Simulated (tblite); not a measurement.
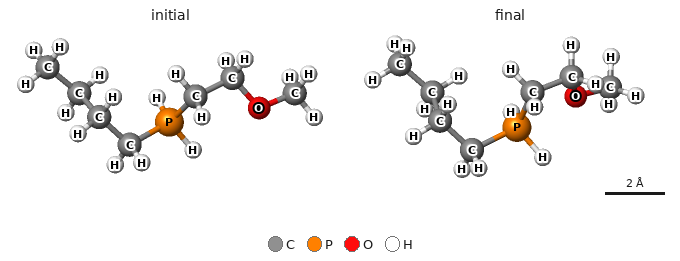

The structure of C₇H₁₈OP (charge +1) before (left) and after (right) a relaxation, at one scale.

The picture is a ball-and-stick view, seen face on.

The calculation used GFN2-xTB geometry optimisation, gas phase (tblite 0.8.0). 

### Describe what moved and what it gained.

An H atom moves most after the best rigid fit: 2.16 Å. By element the largest moves are H 2.16 Å, C 1.12 Å, O 1.02 Å, P 0.60 Å. Near-neighbour distances that change, for instance: O–P 3.171 → 2.348 Å, H–P 1.412 → 1.366 Å, C–H 1.109 → 1.092 Å, C–C 1.515 → 1.531 Å. Among the angles between lasting bonds that change: C–P–H 111.8° → 105.0°, P–C–C 111.9° → 105.3°, C–P–C 102.9° → 109.0°. Among other motions, groups turn about C–C by about 70°. The energy falls by 51.6 kJ/mol in 173 geometry steps.
